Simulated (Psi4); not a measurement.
# wB97X-D/def2-SVP run of HCl (SMILES Cl)

Aim: the vertical ionisation energy of HCl at wB97X-D/def2-SVP, from 2 runs. 

Program for the calculation: Psi4 1.11.

4 further runs of the same task are left out: 4 set aside as unsound or not needed. Runs told in other sessions of the task aren't counted.

## Step 1: The structure to begin with

The species is HCl (2 atoms), meant as a singlet with charge 0. As SMILES, `Cl`. The coordinates come from a PBE0-D4/def2-TZVP relaxation.

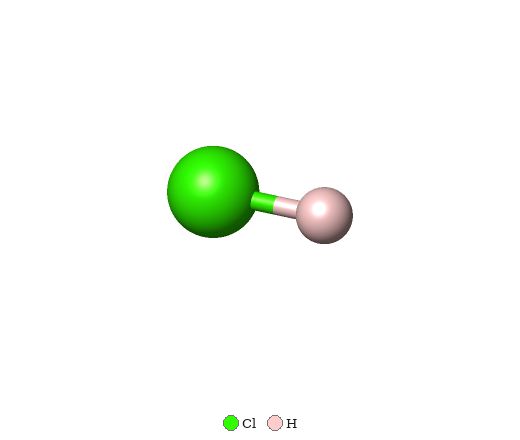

The structure, seen from a chosen angle (chlorine green, hydrogen pink).

## Step 2: The energy at wB97X-D/def2-SVP

File job.in:

```
memory 1.6 GB

molecule mol {
  Cl     1.03179046    -0.33731611     0.53063510
  H     -1.03179046     0.33731611    -0.53063510
  units au
  symmetry c1
}

set basis def2-SVP
set puream true
set scf_type pk
set dft_radial_points 35
set dft_spherical_points 110

energy_value = energy('wb97x-d')
print_variables()
```

Started as:

```console
psi4 -i job.in -o job.out -n 1
```

job.out:

```text
[...]
  Running in c1 symmetry.
[...]
  Nuclear repulsion =    7.034776967508858
[...]
  Multiplicity = 1
[...]
  Nalpha       = 9
  Nbeta        = 9
[...]
    Number of basis functions: 23
[...]
   @RKS iter   1:  -460.63786736957303   -1.10070e-01   7.92055e-03 ADIIS/DIIS
[...]
   @RKS iter   6:  -460.65717447576412   -5.44405e-08   9.79267e-07 DIIS
[...]
    Orbital Energies [Eh]
    ---------------------
    Doubly Occupied:
       1A   -101.684032     2A     -9.587902     3A     -7.340511
       4A     -7.330664     5A     -7.330664     6A     -0.930445
       7A     -0.546823     8A     -0.403131     9A     -0.403131
[...]
  @RKS Final Energy:  -460.65717447576412
   => Energetics <=
    Nuclear Repulsion Energy =              7.0347769675088578
    One-Electron Energy =                -649.8987446914521797
    Two-Electron Energy =                 203.0908162208709200
    DFT Exchange-Correlation Energy =     -20.8840209321584283
    Empirical Dispersion Energy =          -0.0000020405332617
    VV10 Nonlocal Energy =                  0.0000000000000000
    Total Energy =                       -460.6571744757641227
[...]
 Multipole Moments:
 ------------------------------------------------------------------------------------
     Multipole            Electronic (a.u.)      Nuclear  (a.u.)        Total (a.u.)
 ------------------------------------------------------------------------------------
 L = 1.  Multiply by 2.5417464519 to convert [e a0] to [Debye]
 Dipole X            :         -0.0000000           -0.0000000           -0.0000000
 Dipole Y            :          0.0000000            0.0000000            0.0000000
 Dipole Z            :          0.6566252           -1.1980385           -0.5414133
 Magnitude           :                                                    0.5414133
[...]
```

It took 1.9 s on 1 thread of Intel Xeon at 2.60GHz (Ice Lake), shared host; peak memory 0.19 GiB.

## Step 3: The doublet cation at the same level

File calc.inp:

```
memory 1.6 GB

molecule geom {
  1 2
  Cl     1.03179046    -0.33731611     0.53063510
  H     -1.03179046     0.33731611    -0.53063510
  units bohr
  symmetry c1
}

set globals {
  reference            uks
  puream               true
  scf_type             pk
  dft_radial_points    35
  dft_spherical_points 110
  maxiter              100
}

energy('wb97x-d/def2-SVP')
```

Started as:

```console
psi4 -i calc.inp -o calc.out -n 1
```

calc.out:

```text
[...]
  Running in c1 symmetry.
[...]
  Nuclear repulsion =    7.034776967508858
[...]
  Multiplicity = 2
[...]
  Nalpha       = 9
  Nbeta        = 8
[...]
    Number of basis functions: 23
[...]
   @UKS iter   1:  -460.16909624759438    3.58701e-01   7.53514e-03 ADIIS/DIIS
[...]
   @UKS iter   8:  -460.18941155631398   -1.26965e-09   2.56771e-07 DIIS
[...]
   @S^2 Observed:                7.523371834E-01
[...]
    Orbital Energies [Eh]
    ---------------------
    Alpha Occupied:
       1A   -102.155528     2A    -10.054297     3A     -7.815711
       4A     -7.800816     5A     -7.791058     6A     -1.369709
       7A     -0.941727     8A     -0.862199     9A     -0.805777
    Alpha Virtual:
      10A     -0.213061    11A      0.087666    12A      0.271768
      13A      0.335990    14A      0.377253    15A      0.415319
      16A      0.416655    17A      0.545787    18A      0.577922
      19A      0.582285    20A      0.856178    21A      1.288353
      22A      1.302473    23A      1.987630
[...]
  @UKS Final Energy:  -460.18941155631398
   => Energetics <=
    Nuclear Repulsion Energy =              7.0347769675088578
    One-Electron Energy =                -642.0103131976331952
    Two-Electron Energy =                 195.4588135025516067
    DFT Exchange-Correlation Energy =     -20.6726867882079333
    Empirical Dispersion Energy =          -0.0000020405332617
    VV10 Nonlocal Energy =                  0.0000000000000000
    Total Energy =                       -460.1894115563139849
  UHF NO Occupations:
  HONO-2 :    7  A 1.9998816
  HONO-1 :    8  A 1.9989813
[...]
 Multipole Moments:
 ------------------------------------------------------------------------------------
     Multipole            Electronic (a.u.)      Nuclear  (a.u.)        Total (a.u.)
 ------------------------------------------------------------------------------------
 L = 1.  Multiply by 2.5417464519 to convert [e a0] to [Debye]
 Dipole X            :         -0.0000000           -0.0000000           -0.0000000
 Dipole Y            :          0.0000000            0.0000000            0.0000000
 Dipole Z            :          0.4619453           -1.1980385           -0.7360932
 Magnitude           :                                                    0.7360932
[...]
```

Run time: 2 s. Hardware: 1 thread of Intel Xeon at 2.60GHz (Ice Lake), shared host; peak memory 0.19 GiB.

## Step 4: Outcome

Level: wB97X-D/def2-SVP.

| quantity | value |
| --- | --- |
| singlet HCl: total energy | -460.65717 Eh |
| singlet HCl: dipole moment | 1.38 D |
| singlet HCl: HOMO energy | -10.97 eV |
| singlet HCl: LUMO energy | 2.87 eV |
| singlet HCl: HOMO–LUMO gap | 13.84 eV |
| singlet HCl: dispersion energy | -0.01 kJ/mol |
| doublet cation: total energy | -460.18941 Eh |
| doublet cation: HOMO energy (highest over α and β) | -21.45 eV |
| doublet cation: LUMO energy (lowest over α and β) | -14.36 eV |
| doublet cation: dispersion energy | -0.01 kJ/mol |
| doublet cation: ⟨S²⟩ | 0.752 |
| vertical ionisation energy (to the doublet cation) | 12.728 eV |

The vertical ionisation energy comes to 12.73 eV (1228 kJ/mol). −ε(HOMO) before ionisation, 10.97 eV, is 1.76 eV below this ionisation energy.
